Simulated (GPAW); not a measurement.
# Near-edge structure at the Zn K edge of MnZn (Pm-3m)

What does one-electron theory with a core hole give for the Zn K edge of MnZn (Pm-3m)?

Method: X-ray absorption from dipole matrix elements to empty bands, plane-wave PAW LDA, in GPAW 26.7.0.

**1. The structure**

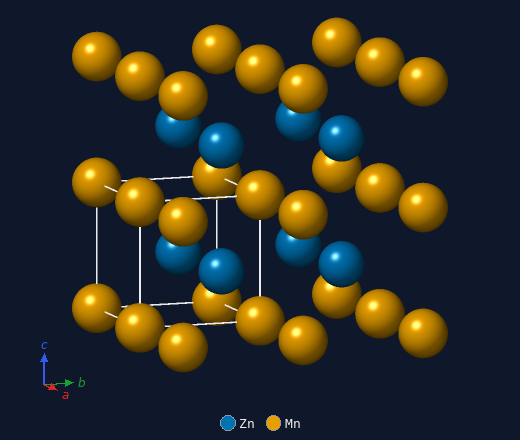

Start, viewed slightly off an axis; zinc blue, manganese orange. 2×2×2 cells are drawn. Some periodic images of atoms are drawn too.

Structure file:

```cif
data_structure
_symmetry_space_group_name_H-M 'P 1'
_symmetry_Int_Tables_number 1
_cell_length_a 3.0700
_cell_length_b 3.0700
_cell_length_c 3.0700
_cell_angle_alpha 90.000
_cell_angle_beta 90.000
_cell_angle_gamma 90.000
_cell_volume 28.93
loop_
_atom_site_label
_atom_site_type_symbol
_atom_site_fract_x
_atom_site_fract_y
_atom_site_fract_z
_atom_site_occupancy
Zn1 Zn 0.50000 0.50000 0.50000 1
Mn2 Mn 0.00000 0.00000 0.00000 1
```

**2. Ground state of the crystal**

A plain self-consistent run shows whether there is a gap and which moments survive; both decide the set-up of the core-hole run.

The input, scf.py:

```python
import numpy as np
from ase import Atoms
from ase.parallel import parprint, paropen
from gpaw import GPAW, PW, FermiDirac, Mixer, MixerDif, setup_paths
from gpaw.test import gen
setup_paths.insert(0, '.')
gen('Zn', name='nch1s', xcname='LDA', corehole=(1, 0, 0), write_xml=True)
from gpaw.mpi import world
world.barrier()

atoms = Atoms('ZnMn',
    cell=[[3.07, 0, 0],
     [0, 3.07, 0],
     [0, 0, 3.07]],
    scaled_positions=[[0.5, 0.5, 0.5],
     [0, 0, 0]],
    magmoms=[0.0, 4.0],
    pbc=True)
atoms.calc = calc = GPAW(legacy_gpaw=True, mode=PW(430, force_complex_dtype=True), xc='LDA', setups={0: 'nch1s'},
    kpts={'size': (8, 8, 8), 'gamma': True}, occupations=FermiDirac(0.05),
    charge=0, mixer=MixerDif(0.05, 8, 50), maxiter=150,
    convergence={'density': 0.0001, 'eigenstates': 1e-6}, txt='scf.txt')
energy = atoms.get_potential_energy() + calc.get_reference_energy()
ef = calc.get_fermi_level()
out = dict(energy=energy, fermi=ef, forces=atoms.get_forces().tolist(), magmoms=atoms.get_magnetic_moments().tolist())
parprint(f'all-electron energy {energy:.4f} eV, Fermi level {ef:.4f} eV')
ev = np.array([[calc.get_eigenvalues(k, s) for k in range(len(calc.get_ibz_k_points()))] for s in range(calc.get_number_of_spins())])
out['homo'], out['lumo'], out['counts'] = ev[ev < ef].max(), ev[ev > ef].min(), sorted(set((ev < ef).sum((0, 2)).tolist()))
out['filled'] = (ev[:, 0] < ef).sum(1).tolist()
import json
with paropen('out.json', 'w') as f:
    json.dump(out, f)
```

Command:

```sh
$ OMP_NUM_THREADS=1 mpirun -n 4 gpaw python scf.py
```

Numbers of over 12 decimals in the logs are rounded to 6 here.

The log of the run:

```text
Input parameters:
  convergence: {density: 0.0001,
                eigenstates: 1e-06}
  kpts: {gamma: True,
         size: (8, 8, 8)}
  maxiter: 150
  mixer: {backend: pulay,
          beta: 0.05,
          method: difference,
          nmaxold: 8,
          weight: 50}
  mode: {ecut: 430.0,
         force_complex_dtype: True,
         name: pw}
  occupations: {fixmagmom: False,
                name: fermi-dirac,
                width: 0.05}
  setups: {0: nch1s}

Initialize ...

[... PAW data sets ...]

Reference energy: -80243.373678  # eV

Spin-polarized calculation.
Initial magnetic moment: 4.000000

[... convergence settings ...]
Symmetries present (total): 48
  [... symmetry matrices ...]

512 k-points: 8 x 8 x 8 Monkhorst-Pack grid + [1/16,1/16,1/16]
35 k-points in the irreducible part of the Brillouin zone
       k-points in crystal coordinates                weights
   0:     0.00000000    0.00000000    0.00000000          1/512
   1:     0.12500000    0.00000000    0.00000000          6/512
   2:     0.12500000    0.12500000    0.00000000         12/512
   3:     0.12500000    0.12500000    0.12500000          8/512
   4:     0.25000000    0.00000000    0.00000000          6/512
   5:     0.25000000    0.12500000    0.00000000         24/512
   6:     0.25000000    0.12500000    0.12500000         24/512
   7:     0.25000000    0.25000000    0.00000000         12/512
   8:     0.25000000    0.25000000    0.12500000         24/512
   9:     0.25000000    0.25000000    0.25000000          8/512
          ...
  34:     0.50000000    0.50000000    0.50000000          1/512

Wave functions: Plane wave expansion
  Cutoff energy: 430.000 eV
  Number of coefficients (min, max): 572, 624
  Pulay-stress correction: 0.000000 eV/Ang^3 (de/decut=0.000000)
  Using FFTW library
  Wavefunction extrapolation:
    Improved wavefunction reuse through dual PAW basis

Occupation numbers: Fermi-Dirac:
  width: 0.0500  # eV

Eigensolver
   Davidson(niter=2)

Densities:
  Coarse grid: 15*15*15 grid
  Fine grid: 30*30*30 grid
  Total Charge: 0.000000

Density mixing:
  Method: difference
  Backend: pulay
  Linear mixing parameter: 0.05
  old densities: 8
  Width of damping distribution: 1.1
  Damping of long wavelength oscillations: 50

[... Hamiltonian set-up ...]
Number of atoms: 2
Number of atomic orbitals: 22
Number of bands in calculation: 22
Number of valence electrons: 27
Bands to converge: occupied

... initialized

Initializing position-dependent things.

Density initialized from atomic densities
Creating initial wave functions:
  22 bands from LCAO basis set

Positions:
   0 Zn     1.535000    1.535000    1.535000    ( 0.0000,  0.0000,  0.0000)
   1 Mn     0.000000    0.000000    0.000000    ( 0.0000,  0.0000,  4.0000)

Unit cell:
           periodic     x           y           z      points  spacing
  1. axis:    yes    3.070000    0.000000    0.000000    15     0.2047
  2. axis:    yes    0.000000    3.070000    0.000000    15     0.2047
  3. axis:    yes    0.000000    0.000000    3.070000    15     0.2047

  Lengths:   3.070000   3.070000   3.070000
  Angles:   90.000000  90.000000  90.000000

Effective grid spacing dv^(1/3) = 0.2047

iter:   1   -12.487386                   +4.0049
iter:   2   -12.430591   -0.89  -1.76    +3.4889
iter:   3   -12.182376   -1.77  -1.74    +3.1298
iter:   4   -12.580342   -1.17  -1.75    +3.1321
iter:   5   -12.273192   -2.10  -1.87    +3.1826
iter:   6   -12.262633   -3.09  -2.31    +2.9247
iter:   7   -12.516653   -2.09  -2.31    +3.0243
iter:   8   -12.085509   -1.60  -1.67    +2.7905
iter:   9   -12.072198   -2.45  -2.52    +3.3534
iter:  10   -12.120710   -3.18  -2.73    +3.0601
iter:  11   -12.125072   -3.36  -2.98    +3.0459
iter:  12   -12.127556c  -4.08  -2.67    +3.0460
iter:  13   -12.135088c  -4.23  -2.58    +3.0485
iter:  14   -12.133406c  -4.92  -2.36    +3.0467
iter:  15   -12.127457c  -4.80  -2.35    +3.0405
iter:  16   -12.127473c  -6.20c -2.46    +3.0408
iter:  17   -12.131695c  -5.46  -2.46    +3.0413
iter:  18   -12.120040c  -3.81  -2.33    +3.0408
iter:  19   -12.119889c  -5.24  -3.56    +3.0413
iter:  20   -12.120050c  -5.87  -4.13c   +3.0490
iter:  21   -12.120286c  -5.24  -3.95    +3.0754
iter:  22   -12.120380c  -5.60  -3.66    +3.0807
iter:  23   -12.120238c  -5.89  -3.31    +3.0865
iter:  24   -12.120254c  -7.17c -4.14c   +3.0831

Converged after 24 iterations.

Dipole moment: (-0.000000, -0.000000, -0.000000) |e|*Ang

Total magnetic moment: (0.000000, 0.000000, 3.083147)
Local magnetic moments:
   0 Zn ( 0.000000,  0.000000, -0.072585)
   1 Mn ( 0.000000,  0.000000,  2.996268)

Energy contributions relative to reference atoms: (reference = -80243.373678)

Kinetic:         -5.355248
Potential:       +7.031417
External:        +0.000000
XC:             -13.934914
Entropy (-ST):   -0.010613
Local:           +0.143796
SIC:             +0.000000
--------------------------
Free energy:    -12.125561
Extrapolated:   -12.120254

Spin contamination: 0.118048 electrons
Showing only first 2 kpts
                      Up                     Down
 Kpt  Band  Eigenvalues  Occupancy  Eigenvalues  Occupancy
  0    11      4.28264    1.00000      6.42104    0.99707
  0    12      5.60154    1.00000      8.43510    0.00000
  0    13      5.60154    1.00000      8.43510    0.00000
  0    14      5.60154    1.00000      8.43510    0.00000

  1    11      4.30543    1.00000      6.43173    0.99637
  1    12      5.45928    1.00000      8.20851    0.00000
  1    13      5.45928    1.00000      8.20851    0.00000
  1    14      5.59275    1.00000      8.43054    0.00000

Fermi level: 6.71252

No gap
No difference between direct/indirect transitions

Forces in eV/Ang:
  0 Zn   -0.00000   -0.00000   -0.00000
  1 Mn    0.00000    0.00000    0.00000
Scalar-relativistic atomic LDA calculation for Zn (Zinc, Z=30)
Core hole in 1s state (1s occupation: 2.0)
600 radial gridpoints.
|------------------------------------------------|
|------------------------------------------------|
[... the atom generator's iteration count ...]

Energy contributions:
-------------------------
Kinetic:    +1820.136505
XC:           -68.759408
Potential:  -3544.299429
-------------------------
Total:      -1792.922333

state      eigenvalue         ekin         rmax
-----------------------------------------------
1s^2.0 :  -349.206168   449.580746        0.033
2s^2.0 :   -42.473795    85.129008        0.190
2p^6.0 :   -36.877768    83.147768        0.152
3s^2.0 :    -4.724967    18.930386        0.589
3p^6.0 :    -3.060180    16.736648        0.592
3d^10.0:    -0.383140    11.061255        0.564
4s^2.0 :    -0.228494     1.468588        2.078
4p^0.0 :    -0.045217     0.573191        3.031
-----------------------------------------------
(units: Bohr and Hartree)

Generating PAW setup
Kinetic energy of the core from tauc = 1724.019189
Cutoffs:
rc(s)=2.430
rc(p)=2.400
rc(d)=2.230
rc(vbar)=2.260
rc(comp)=2.200
rc(nct)=2.430

Kinetic energy of the core states: 1706.586777
Charge: 0.0
Core electrons: 18.0
Valence electrons: 12.0
Pseudo-core charge: 0.107007
Shape function alpha=2.066
Pseudo-electron charge 3.914685
state    eigenvalue         norm
--------------------------------
4s(2) :    -0.228494     1.130383
*s    :     0.771506
4p(0) :    -0.045217     1.008310
*p    :     0.954783
3d(10):    -0.383140     0.154691
*d    :     0.616860
--------------------------------

Diagonalizing with gridspacing h=0.050

state   all-electron     PAW
-------------------------------
4s:      -0.228494    -0.228671
4p:      -0.045217    -0.045275
3d:      -0.383140    -0.383726
*f:                    0.072913
-------------------------------
all-electron energy -80255.4939 eV, Fermi level 6.7125 eV
```

It took 14 s on 4 MPI ranks of Intel Xeon Platinum 8259CL at 2.50GHz (Skylake/Cascade Lake), shared host; peak memory 0.2 GiB.

The mesh shows no gap, so the system is treated as a metal and the core electron is put at the Fermi level (neutral cell).

Site moments (μB): -0.07, 3.00.

**3. Spectrum without a core hole, Zn atom 1**

This cheap baseline ignores the attraction of the hole: it shows the absorber's empty states as they are in the ground state. The data set with a hole of occupation 0 only carries the core orbital.

The absorber has 8 Mn at 2.66 Å and 6 Zn at 3.07 Å (cube and octahedron, as in bcc, site symmetry m-3m).

The input, xas.py:

```python
import numpy as np
from ase import Atoms
from ase.parallel import parprint, paropen
from gpaw import GPAW, PW, FermiDirac, Mixer, MixerDif, setup_paths
from gpaw.test import gen
setup_paths.insert(0, '.')
gen('Zn', name='nch1s', xcname='LDA', corehole=(1, 0, 0), write_xml=True)
from gpaw.mpi import world
world.barrier()

atoms = Atoms('ZnMn',
    cell=[[3.07, 0, 0],
     [0, 3.07, 0],
     [0, 0, 3.07]],
    scaled_positions=[[0.5, 0.5, 0.5],
     [0, 0, 0]],
    magmoms=[0.0, 4.0],
    pbc=True)
atoms.calc = calc = GPAW(legacy_gpaw=True, mode=PW(430, force_complex_dtype=True), xc='LDA', setups={0: 'nch1s'},
    kpts={'size': (11, 11, 11), 'gamma': True}, occupations=FermiDirac(0.1),
    charge=0, mixer=MixerDif(0.05, 8, 50), maxiter=150,
    convergence={'density': 0.0001, 'eigenstates': 1e-6}, txt='scf.txt')
energy = atoms.get_potential_energy() + calc.get_reference_energy()
ef = calc.get_fermi_level()
out = dict(energy=energy, fermi=ef, forces=atoms.get_forces().tolist(), magmoms=atoms.get_magnetic_moments().tolist())
parprint(f'all-electron energy {energy:.4f} eV, Fermi level {ef:.4f} eV')
ev = np.array([[calc.get_eigenvalues(k, s) for k in range(len(calc.get_ibz_k_points()))] for s in range(calc.get_number_of_spins())])
out['homo'], out['lumo'], out['counts'] = ev[ev < ef].max(), ev[ev > ef].min(), sorted(set((ev < ef).sum((0, 2)).tolist()))
out['filled'] = (ev[:, 0] < ef).sum(1).tolist()

from ase.units import Ha
from gpaw.xas import dipole_matrix_elements
nb = int(calc.get_number_of_electrons() / 2) + 26
top = nb
nscf = calc.fixed_density(kpts={'size': (7, 7, 7), 'gamma': True},
    convergence={'eigenstates': 1.0}, txt='nscf.txt')
nscf.diagonalize_full_hamiltonian(nbands=nb)
cell = atoms.cell.array
ops = [cell.T @ U.T @ np.linalg.inv(cell.T) for U in nscf.wfs.kd.symmetry.op_scc]
E = np.arange(-25, 34, 0.1)
fwhm = np.interp(E, [4, 25], [1.67, 3.5])
Y, X, zero, highest = 0, 0, 1e9, 1e9
for spin in range(nscf.get_number_of_spins()):
    wfs = nscf.wfs
    mine = wfs.bd.get_slice()  # this rank's bands
    A = dipole_matrix_elements(wfs.setups[0])
    eps = np.zeros((wfs.kd.nibzkpts, nb))
    d = np.zeros((3, A.shape[1], wfs.kd.nibzkpts, nb), complex)
    for kpt in wfs.kpt_u:
        if kpt.s == spin and 0 in kpt.P_ani:
            eps[kpt.k, mine] = kpt.eps_n * Ha
            d[:, :, kpt.k, mine] = (kpt.weight * wfs.nspins / 2) ** 0.5 * np.inner(A, kpt.P_ani[0])
    world.sum(eps)
    world.sum(d)
    T = np.einsum('amkn,bmkn->abkn', d, d.conj()).real
    T = sum(np.einsum('ai,ijkn,bj->abkn', R, T, R) for R in ops) / len(ops)
    empty = eps > ef
    zero, highest = min(zero, eps[empty].min()), min(highest, eps[:, top - 1].min())
    lines = [(eps, T, empty)] if spin == 0 else lines + [(eps, T, empty)]
for eps, T, empty in lines:
    f = np.einsum('aakn->akn', T).reshape(3, -1)
    x = eps.ravel() - zero
    w = np.interp(x, E, fwhm) / 2.35482
    g = np.exp(-0.5 * ((E[:, None] - x) / w) ** 2) / (w * (2 * np.pi) ** 0.5)
    Y = Y + (f * empty.ravel()) @ g.T
    X = X + (f * ~empty.ravel()) @ g.T
out.update(E=E.round(2).tolist(), xas=Y.tolist(), xes=X.tolist(), zero=zero, valid=highest - zero, nk=len(eps), nb=nb)
for i in range(0, len(E), 10):
    parprint(f'{E[i]:7.2f}', *(f'{v:10.3e}' for v in Y[:, i]))
import json
with paropen('out.json', 'w') as f:
    json.dump(out, f)
```

Command:

```sh
$ OMP_NUM_THREADS=1 mpirun -n 4 gpaw python xas.py
```

The log of the run:

```text
Input parameters:
  convergence: {density: 0.0001,
                eigenstates: 1e-06}
  kpts: {gamma: True,
         size: (11, 11, 11)}
  maxiter: 150
  mixer: {backend: pulay,
          beta: 0.05,
          method: difference,
          nmaxold: 8,
          weight: 50}
  mode: {ecut: 430.0,
         force_complex_dtype: True,
         name: pw}
  occupations: {fixmagmom: False,
                name: fermi-dirac,
[...]
4s:      -0.228494    -0.228671
4p:      -0.045217    -0.045275
3d:      -0.383140    -0.383726
*f:                    0.072913
-------------------------------
all-electron energy -80255.4877 eV, Fermi level 6.7611 eV
 -25.00 2.871e-254 2.871e-254 2.871e-254
 -24.00 1.730e-244 1.730e-244 1.730e-244
 -23.00 6.747e-235 6.747e-235 6.747e-235
 -22.00 4.584e-218 4.584e-218 4.584e-218
[...]
32.00  3.774e-07  3.774e-07  3.774e-07
  33.00  3.716e-07  3.716e-07  3.716e-07
[key lines of the parts left out:]
Converged after 25 iterations.
Dipole moment: (0.000000, 0.000000, -0.000000) |e|*Ang
Free energy:    -12.137978
Fermi level: 6.76110
```

Run time: 24 s. Hardware: 4 MPI ranks; peak memory 0.26 GiB.

The Zn K spectrum, Zn atom 1, no core hole (energy from the lowest empty level; intensity scaled to a mean of 1 over the first 20 eV):

```tsv
E (eV)	intensity
-2.0	0.00
-0.5	0.14
1.0	0.42
2.5	0.40
4.0	0.54
5.5	0.85
7.0	1.23
8.5	1.43
10.0	1.33
11.5	1.26
13.0	1.03
14.5	1.30
16.0	1.42
17.5	0.96
19.0	0.91
20.5	1.04
22.0	0.92
23.5	0.94
25.0	1.04
26.5	1.12
28.0	1.16
29.5	1.18
31.0	1.23
```

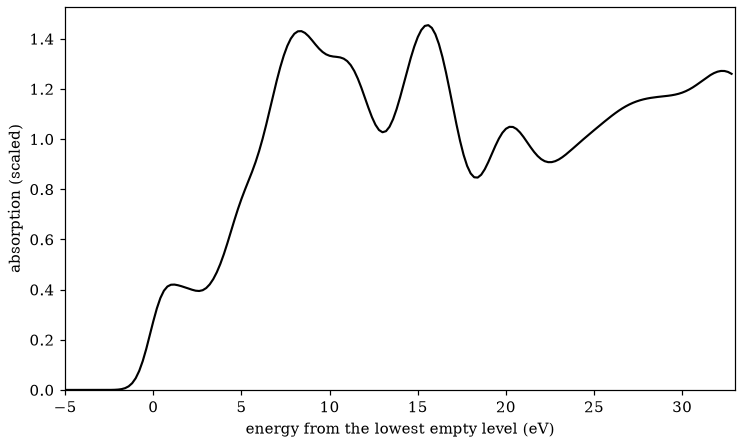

The Zn K edge, Zn atom 1, no core hole: main maxima at 8.4, 15.6 and 20.2 eV.

Main maxima below 30 eV (height): 8.4 eV (1.43), 15.6 eV (1.45) and 20.2 eV (1.05). A K edge sees empty p states on the absorber.

The same matrix elements for filled bands give the Zn K emission of Zn atom 1 (ground-state approximation; energy from the lowest empty level, largest value 1):

```tsv
E (eV)	emission
-24.0	0.00
-22.5	0.00
-21.0	0.00
-19.5	0.00
-18.0	0.00
-16.5	0.00
-15.0	0.00
-13.5	0.00
-12.0	0.00
-10.5	0.00
-9.0	0.01
-7.5	0.10
-6.0	0.16
-4.5	0.29
-3.0	0.77
-1.5	0.99
0.0	0.37
1.5	0.01
3.0	0.00
```

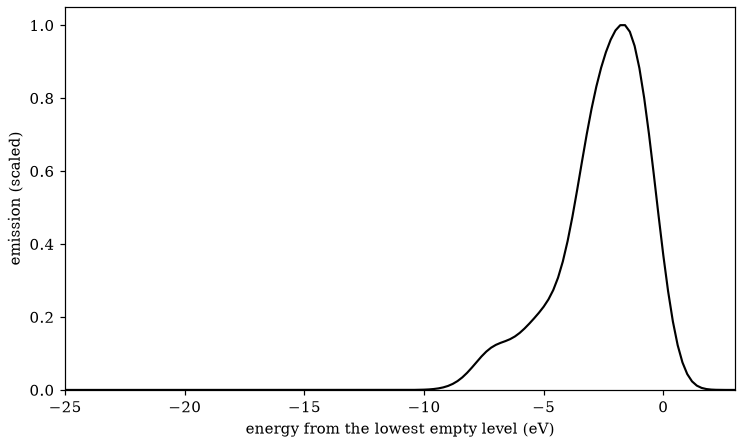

X-ray emission from the filled bands.

Emission maxima: -1.6 eV (1.00).

**4. Supercell without a hole, the energy reference**

The photon energy needs a difference of total energies, so the cell and mesh of the coming hole run are first run without a hole.

Changes to scf.py since step 2:

```diff
@@ -10,12 +10,26 @@
 
-atoms = Atoms('ZnMn',
-    cell=[[3.07, 0, 0],
-     [0, 3.07, 0],
-     [0, 0, 3.07]],
-    scaled_positions=[[0.5, 0.5, 0.5],
-     [0, 0, 0]],
-    magmoms=[0.0, 4.0],
+atoms = Atoms('Zn8Mn8',
+    cell=[[6.14, 0, 0],
+     [0, 6.14, 0],
+     [0, 0, 6.14]],
+    scaled_positions=[[0.25, 0.25, 0.25],
+     [0.25, 0.25, 0.75],
+     [0.25, 0.75, 0.25],
+     [0.75, 0.25, 0.25],
+     [0.25, 0.75, 0.75],
+     [0.75, 0.25, 0.75],
+     [0.75, 0.75, 0.25],
+     [0.75, 0.75, 0.75],
+     [0, 0, 0],
+     [0, 0, 0.5],
+     [0, 0.5, 0],
+     [0.5, 0, 0],
+     [0, 0.5, 0.5],
+     [0.5, 0, 0.5],
+     [0.5, 0.5, 0],
+     [0.5, 0.5, 0.5]],
+    magmoms=[0.0, 0.0, 0.0, 0.0, 0.0, 0.0, 0.0, 0.0, 4.0, 4.0, 4.0, 4.0, 4.0, 4.0, 4.0, 4.0],
     pbc=True)
 atoms.calc = calc = GPAW(legacy_gpaw=True, mode=PW(430, force_complex_dtype=True), xc='LDA', setups={0: 'nch1s'},
-    kpts={'size': (8, 8, 8), 'gamma': True}, occupations=FermiDirac(0.05),
+    kpts={'size': (3, 3, 3), 'gamma': True}, occupations=FermiDirac(0.1),
     charge=0, mixer=MixerDif(0.05, 8, 50), maxiter=150,
```

Command:

```sh
$ OMP_NUM_THREADS=1 mpirun -n 4 gpaw python scf.py
```

The log of the run:

```text
Input parameters:
  convergence: {density: 0.0001,
                eigenstates: 1e-06}
  kpts: {gamma: True,
         size: (3, 3, 3)}
  maxiter: 150
  mixer: {backend: pulay,
          beta: 0.05,
          method: difference,
          nmaxold: 8,
          weight: 50}
  mode: {ecut: 430.0,
         force_complex_dtype: True,
         name: pw}
  occupations: {fixmagmom: False,
                name: fermi-dirac,
[...]
*s    :     0.771506
4p(0) :    -0.045217     1.008310
*p    :     0.954783
3d(10):    -0.383140     0.154691
*d    :     0.616860
--------------------------------

Diagonalizing with gridspacing h=0.050

state   all-electron     PAW
-------------------------------
4s:      -0.228494    -0.228671
4p:      -0.045217    -0.045275
3d:      -0.383140    -0.383726
*f:                    0.072913
-------------------------------
all-electron energy -642043.9211 eV, Fermi level 6.7570 eV
[key lines of the parts left out:]
Converged after 18 iterations.
Dipole moment: (-0.000000, -0.000000, -0.000000) |e|*Ang
Free energy:    -97.128932
Fermi level: 6.75697
```

Elapsed: 1.8 min, on 4 MPI ranks; peak memory 0.4 GiB.

Reference energy: -642043.921 eV with the cores included.

(Continued in part 2 of 3.)

[Banner, clock and machine lines of the logs are left out without a mark of their own.]

[Logs are printed without paths, hosts, clocks, repeated set-up lines and the standing remarks that a program may print on its own settings, such as how far it seeks lower states.]

[Hosts, paths, dates, database ids (printed as entryN), source tags and the programs' standing remarks are cut or masked in the printed files.]

[Lists of maxima count a maximum above −3 eV only where it reaches 4 % of the highest in the window and stands out from its surroundings by 2 % of it (1.5 % where it reaches 55 %); shoulders and weaker maxima are passed over, and of the rest the first, up to two pre-edge ones and the few strongest are named.]
